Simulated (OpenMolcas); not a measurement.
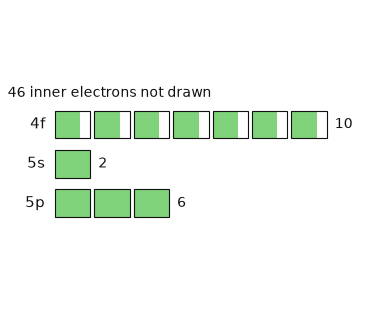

The outer shells of the leading configuration of the lowest level: a box for each of the 2l + 1 orbitals, shaded by the share of the shell that is filled, with the electron count at the right.

# Multiconfigurational calculation: Ho³⁺ complex (part 1 of 2)

Ho³⁺ with 6 ligands (Cl; octahedron, 2.446 Å), embedded in Cs2ZrCl6 by model potentials and point charges, whose field is part of the energies. Computed at this level: state-averaged CASSCF, active space 10 electrons in the shell 4f, basis ANO-RCC-VDZP on the metal and ANO-RCC-VDZP on the ligands, DKH2 scalar Hamiltonian, spin-orbit coupling by RASSI with atomic mean-field integrals (OpenMolcas).

### The input
```
&GATEWAY
Basis set
Ho.ANO-RCC-VDZP.
Ho1 0.0 0.0 0.0 Angstrom
End of basis
Basis set
Cl.ANO-RCC-VDZP.
L1 2.446000 0.000000 0.000000 Angstrom
L2 0.000000 2.446000 0.000000 Angstrom
L3 0.000000 0.000000 2.446000 Angstrom
End of basis
Basis set
Cs.EMB-AIMP.Seijo.0s.0s.ECP.Cs2ZrCl6.
PseudoCharge
* 4 symmetry-unique lattice sites within 7.6 angstrom
End of basis
Basis set
Cl.EMB-AIMP.Seijo.0s.0s.ECP.Cs2ZrCl6.
PseudoCharge
* 12 symmetry-unique lattice sites within 7.6 angstrom
End of basis
Basis set
Zr.EMB-AIMP.Seijo.0s.0s.ECP.Cs2ZrCl6.
PseudoCharge
* 6 symmetry-unique lattice sites within 7.6 angstrom
End of basis
Symmetry
XYZ
AngMom=0.0 0.0 0.0
AMFI
RICD
XField
1385 Angstrom 0
* Evjen-weighted lattice charges
&SEWARD
&RASSCF
FileOrb=start.orb
Symmetry=1
Spin=5
nActEl=10 0 0
Inactive=42 39
Ras2=0 7
CIRoot=35 35 1
SDav=35
CIMx=300
Iter=150 100
PrWF=0.3
OrbListing=Nothing
MaxOrb=0
LevShft=1.0
>>> COPY $Project.JobIph JOB001
&RASSCF
FileOrb=start.orb
Symmetry=1
Spin=3
nActEl=10 0 0
Inactive=42 39
Ras2=0 7
CIRoot=162 162 1
SDav=210
CIMx=300
Iter=150 100
PrWF=0.3
OrbListing=Nothing
MaxOrb=0
CIOnly
LevShft=1.0
>>> COPY $Project.JobIph JOB002
&RASSCF
FileOrb=start.orb
Symmetry=1
Spin=1
nActEl=10 0 0
Inactive=42 39
Ras2=0 7
CIRoot=162 162 1
SDav=196
CIMx=300
Iter=150 100
PrWF=0.3
OrbListing=Nothing
MaxOrb=0
CIOnly
LevShft=1.0
>>> COPY $Project.JobIph JOB003
&RASSI
NrOfJobIphs=3 30 106 31
1 2 3 4 5 6 7 8 9 10 11 12 13 14 15 16 17 18 19 20 21 22 23 24 25 26 27
28 29 30
1 2 3 4 5 6 7 8 9 10 11 12 13 14 15 16 17 18 19 20 21 22 23 24 25 26 27
28 29 30 31 32 33 34 35 36 37 38 39 40 41 42 43 44 45 46 47 48 49 50 51
52 53 54 55 56 57 58 59 60 61 62 63 64 65 66 67 68 69 70 71 72 73 74 75
76 77 78 79 80 81 82 83 84 85 86 87 88 89 90 91 92 93 94 95 96 97 98 99
100 101 102 103 104 105 106
1 2 3 4 5 6 7 8 9 10 11 12 13 14 15 16 17 18 19 20 21 22 23 24 25 26 27
28 29 30 31
IphNames
JOB001
JOB002
JOB003
EJob
SpinOrbit
DIPRint=1.0
SOCoupling=1000.0
Subsets=2
Property=9
'ANGMOM' 1 'ANGMOM' 2 'ANGMOM' 3 'MLTPL  1' 1 'MLTPL  1' 2 'MLTPL  1' 3
'AMFI' 1 'AMFI' 2 'AMFI' 3
SOProperty=3
'ANGMOM' 1 'ANGMOM' 2 'ANGMOM' 3
```

The file start.orb holds starting orbitals from an earlier step. A driver script formed the levels outside the program, from RASSI's spin-orbit matrix and the active-space energies, averaged over the components of each term or state.

Hardware: 1 thread of Arm Neoverse V1, 24 GiB of memory available, shared host.

Command:
```bash
OMP_NUM_THREADS=1 MOLCAS_MEM=2457 MOLCAS_PROJECT=a pymolcas a.inp > a.log  # once for each step of the input, in one work folder
```

### The program's output (extracts)
```
--- SEWARD ---
Basis set label: HO.ANO-RCC...7S6P4D2F1G.

      Electronic valence basis set:
      ------------------
      Associated Effective Charge  67.000000 au
      Associated Actual Charge     67.000000 au
      Nuclear Model: Point charge

      Shell  nPrim  nBasis  Cartesian Spherical Contaminant
         s      25       7        X
         p      22       6        X
         d      15       4                 X
         f      11       2                 X
         g       4       1                 X
                  Relativistic Douglas-Kroll-Hess integrals:
                    - DKH order of Hamiltonian: 2
                    - DKH order of Properties : 0
                  Atomic mean-field integrals
--- RASSCF ---
Wave function specifications:
      -----------------------------

      Number of closed shell electrons         162
      Number of electrons in active shells      10
      Max number of holes in RAS1 space          0
      Max nr of electrons in RAS3 space          0
      Number of inactive orbitals               81
      Number of active orbitals                  7
      Number of secondary orbitals              88
      Spin quantum number                      2.0
      State symmetry                             1
Orbital specifications:
      -----------------------

      Symmetry species                           1   2
                                                ag  au
      Frozen orbitals                            0   0
      Inactive orbitals                         42  39
      Active orbitals                            0   7
      RAS1 orbitals                              0   0
      RAS2 orbitals                              0   7
      RAS3 orbitals                              0   0
      Secondary orbitals                        48  40
      Deleted orbitals                           0   0
      Number of basis functions                 90  86
      Number of CSFs                            35
      Number of root(s) required                35
      Iter CI   SX   CI       RASSCF       Energy    max ROT     max BLB   max BLB  Level Ln srch  Step   QN
          iter iter root      energy       change     param      element    value   shift minimum  type update
 Nr of preliminary CI iterations:   1
      Total energies have been shifted. Add               -15000.00 au
        1   1    9    0  -370.24012767    0.00E+00  -5.89E-02   42  45 1  2.82E-01*  1.53   0.00    SX    NO
        2   1   10    0  -370.63872675   -3.99E-01*  5.38E-02   42  45 1  2.02E-01*  1.05   0.00    SX    NO
        3   1    9    0  -370.78211267   -1.43E-01*  3.33E-02   42  45 1  1.28E-01*  1.10   0.00    SX    NO
        4   1    9    0  -370.82303733   -4.09E-02* -1.97E-02   42  45 1  7.10E-02*  0.96   0.00    SX    NO
        5   1    9    0  -370.83827930   -1.52E-02*  2.39E-02   42  45 1  4.54E-02*  1.01   1.30    QN   YES
        6   1    9    0  -370.84660357   -8.32E-03*  6.03E-03   41  48 2  8.78E-03*  0.97   1.25    QN   YES
        7   1    8    0  -370.84735970   -7.56E-04* -7.54E-04   36  45 1  2.79E-03*  0.96   1.22    QN   YES
        8   1    7    0  -370.84744625   -8.65E-05*  4.40E-04   36  45 1  1.37E-03*  0.96   1.30    QN   YES
        9   1    7    0  -370.84745885   -1.26E-05* -1.47E-04   36  45 1  3.40E-04*  0.96   1.26    QN   YES
       10   1    6    0  -370.84746055   -1.70E-06* -8.62E-05   33  44 1 -1.87E-04*  0.96   1.33    QN   YES
       11   1    6    0  -370.84746085   -3.04E-07*  5.26E-05   22  43 1 -8.68E-05   0.96   1.35    QN   YES
       12   1    5    0  -370.84746092   -7.20E-08* -2.99E-05   42  45 1 -3.79E-05   0.96   1.48    QN   YES
       13   1    5    0  -370.84746094   -2.16E-08* -9.97E-06   42  45 1 -1.95E-05   0.96   1.30    QN   YES
       14   1    5    0  -370.84746095   -3.67E-09   3.79E-06   39  84 2 -7.39E-06   0.96   1.30    QN   YES
      Convergence after 14 iterations
       15   1    5    0  -370.84746095   -5.66E-10   3.79E-06   20  57 1  3.13E-06   0.96   1.30    QN   YES
      Natural orbitals and occupation numbers for root  1
      sym 2:   1.845981   1.000000   1.154019   1.154019   1.845981   1.845981   1.154019
      Natural orbitals and occupation numbers for root  2
      sym 2:   1.902265   1.097085   1.649577   1.336552   1.583255   1.352008   1.079258
      Natural orbitals and occupation numbers for root  3
      sym 2:   1.899086   1.096110   1.596095   1.081974   1.327368   1.653975   1.345391
::    RASSCF root number  1 Total energy: -15370.92886993
::    RASSCF root number  2 Total energy: -15370.92839917
::    RASSCF root number  3 Total energy: -15370.92839917
::    RASSCF root number  4 Total energy: -15370.92839917
::    RASSCF root number  5 Total energy: -15370.92802460
::    RASSCF root number  6 Total energy: -15370.92802460
::    RASSCF root number  7 Total energy: -15370.92723874
::    RASSCF root number  8 Total energy: -15370.92723874
::    RASSCF root number  9 Total energy: -15370.92723874
::    RASSCF root number 10 Total energy: -15370.92713033
::    RASSCF root number 11 Total energy: -15370.92698719
::    RASSCF root number 12 Total energy: -15370.92698719
::    RASSCF root number 13 Total energy: -15370.92698719
::    RASSCF root number 14 Total energy: -15370.84795543
::    RASSCF root number 15 Total energy: -15370.84795543
::    RASSCF root number 16 Total energy: -15370.84795543
::    RASSCF root number 17 Total energy: -15370.84748546
::    RASSCF root number 18 Total energy: -15370.84719151
::    RASSCF root number 19 Total energy: -15370.84719151
::    RASSCF root number 20 Total energy: -15370.84719151
::    RASSCF root number 21 Total energy: -15370.84688082
::    RASSCF root number 22 Total energy: -15370.80288630
::    RASSCF root number 23 Total energy: -15370.80288630
::    RASSCF root number 24 Total energy: -15370.80288630
::    RASSCF root number 25 Total energy: -15370.80178899
::    RASSCF root number 26 Total energy: -15370.80178899
::    RASSCF root number 27 Total energy: -15370.80086083
::    RASSCF root number 28 Total energy: -15370.80086083
::    RASSCF root number 29 Total energy: -15370.80086083
::    RASSCF root number 30 Total energy: -15370.79959485
--- RASSCF ---
Wave function specifications:
      -----------------------------

      Number of closed shell electrons         162
      Number of electrons in active shells      10
      Max number of holes in RAS1 space          0
      Max nr of electrons in RAS3 space          0
      Number of inactive orbitals               81
      Number of active orbitals                  7
      Number of secondary orbitals              88
      Spin quantum number                      1.0
      State symmetry                             1
Orbital specifications:
      -----------------------

      Symmetry species                           1   2
                                                ag  au
      Frozen orbitals                            0   0
      Inactive orbitals                         42  39
      Active orbitals                            0   7
      RAS1 orbitals                              0   0
      RAS2 orbitals                              0   7
      RAS3 orbitals                              0   0
      Secondary orbitals                        48  40
      Deleted orbitals                           0   0
      Number of basis functions                 90  86
      Number of CSFs                           210
      Number of root(s) required               162
      Iter CI   SX   CI       RASSCF       Energy    max ROT     max BLB   max BLB  Level Ln srch  Step   QN
          iter iter root      energy       change     param      element    value   shift minimum  type update
 Nr of preliminary CI iterations:   1
        1   1    0    0-15370.73850073    0.00E+00   0.00E+00   42  49 2 -1.02E-02*  0.00   0.00    SX    NO
      Natural orbitals and occupation numbers for root  1
      sym 2:   1.408492   1.410033   1.450898   1.414705   1.442149   1.449948   1.423776
      Natural orbitals and occupation numbers for root  2
      sym 2:   1.408510   1.410050   1.449925   1.414698   1.442163   1.450877   1.423776
      Natural orbitals and occupation numbers for root  3
      sym 2:   1.454690   1.450731   1.406704   1.407219   1.406731   1.450758   1.423167
::    RASSCF root number  1 Total energy: -15370.83233706
::    RASSCF root number  2 Total energy: -15370.83233706
::    RASSCF root number  3 Total energy: -15370.83233706
::    RASSCF root number  4 Total energy: -15370.83230899
::    RASSCF root number  5 Total energy: -15370.83230899
::    RASSCF root number  6 Total energy: -15370.83230899
::    RASSCF root number  7 Total energy: -15370.83214248
::    RASSCF root number  8 Total energy: -15370.83211308
::    RASSCF root number  9 Total energy: -15370.83211308
::    RASSCF root number 10 Total energy: -15370.83211308
::    RASSCF root number 11 Total energy: -15370.83209758
::    RASSCF root number 12 Total energy: -15370.83209758
::    RASSCF root number 13 Total energy: -15370.83206170
::    RASSCF root number 14 Total energy: -15370.83206170
::    RASSCF root number 15 Total energy: -15370.83206170
::    RASSCF root number 16 Total energy: -15370.80601665
::    RASSCF root number 17 Total energy: -15370.80601665
::    RASSCF root number 18 Total energy: -15370.80601665
::    RASSCF root number 19 Total energy: -15370.80598570
::    RASSCF root number 20 Total energy: -15370.80598570
::    RASSCF root number 21 Total energy: -15370.80598570
::    RASSCF root number 22 Total energy: -15370.80527063
::    RASSCF root number 23 Total energy: -15370.80527063
::    RASSCF root number 24 Total energy: -15370.80508690
::    RASSCF root number 25 Total energy: -15370.80508690
::    RASSCF root number 26 Total energy: -15370.80508690
::    RASSCF root number 27 Total energy: -15370.79570090
::    RASSCF root number 28 Total energy: -15370.79570090
::    RASSCF root number 29 Total energy: -15370.79567866
::    RASSCF root number 30 Total energy: -15370.79567866
--- RASSCF ---
Wave function specifications:
      -----------------------------

      Number of closed shell electrons         162
      Number of electrons in active shells      10
      Max number of holes in RAS1 space          0
      Max nr of electrons in RAS3 space          0
      Number of inactive orbitals               81
      Number of active orbitals                  7
      Number of secondary orbitals              88
      Spin quantum number                      0.0
      State symmetry                             1
Orbital specifications:
      -----------------------

      Symmetry species                           1   2
                                                ag  au
      Frozen orbitals                            0   0
      Inactive orbitals                         42  39
      Active orbitals                            0   7
      RAS1 orbitals                              0   0
      RAS2 orbitals                              0   7
      RAS3 orbitals                              0   0
      Secondary orbitals                        48  40
      Deleted orbitals                           0   0
      Number of basis functions                 90  86
      Number of CSFs                           196
      Number of root(s) required               162
      Iter CI   SX   CI       RASSCF       Energy    max ROT     max BLB   max BLB  Level Ln srch  Step   QN
          iter iter root      energy       change     param      element    value   shift minimum  type update
 Nr of preliminary CI iterations:   1
        1   1    0    0-15370.65765798    0.00E+00   0.00E+00   42  49 2 -1.76E-02*  0.00   0.00    SX    NO
      Natural orbitals and occupation numbers for root  1
      sym 2:   1.300437   1.127879   1.740586   1.276408   1.626730   1.654364   1.273596
      Natural orbitals and occupation numbers for root  2
      sym 2:   1.273564   1.128240   1.629399   1.275524   1.658520   1.734247   1.300506
      Natural orbitals and occupation numbers for root  3
      sym 2:   1.716287   1.129157   1.273140   1.300496   1.659229   1.647951   1.273739
::    RASSCF root number  1 Total energy: -15370.77433879
::    RASSCF root number  2 Total energy: -15370.77433879
::    RASSCF root number  3 Total energy: -15370.77433879
::    RASSCF root number  4 Total energy: -15370.77413599
::    RASSCF root number  5 Total energy: -15370.77413599
::    RASSCF root number  6 Total energy: -15370.77390117
::    RASSCF root number  7 Total energy: -15370.77390117
::    RASSCF root number  8 Total energy: -15370.77390117
::    RASSCF root number  9 Total energy: -15370.77388476
::    RASSCF root number 10 Total energy: -15370.77388476
::    RASSCF root number 11 Total energy: -15370.77388476
::    RASSCF root number 12 Total energy: -15370.77363418
::    RASSCF root number 13 Total energy: -15370.77324980
::    RASSCF root number 14 Total energy: -15370.77324980
::    RASSCF root number 15 Total energy: -15370.77324980
::    RASSCF root number 16 Total energy: -15370.77320946
::    RASSCF root number 17 Total energy: -15370.77320946
::    RASSCF root number 18 Total energy: -15370.75695199
::    RASSCF root number 19 Total energy: -15370.75695199
::    RASSCF root number 20 Total energy: -15370.75695199
::    RASSCF root number 21 Total energy: -15370.75561895
::    RASSCF root number 22 Total energy: -15370.75561895
::    RASSCF root number 23 Total energy: -15370.74453385
::    RASSCF root number 24 Total energy: -15370.74360254
::    RASSCF root number 25 Total energy: -15370.74360254
::    RASSCF root number 26 Total energy: -15370.74360254
::    RASSCF root number 27 Total energy: -15370.74281769
::    RASSCF root number 28 Total energy: -15370.74281769
::    RASSCF root number 29 Total energy: -15370.74172176
::    RASSCF root number 30 Total energy: -15370.74172176
```

(Continued in part 2.) Outcome of the run: converged.

Cost: the OpenMolcas run behind this (15 atoms in its input) took 2 min on one thread of Arm Neoverse V1. The machine was shared with other jobs, which can slow a run.
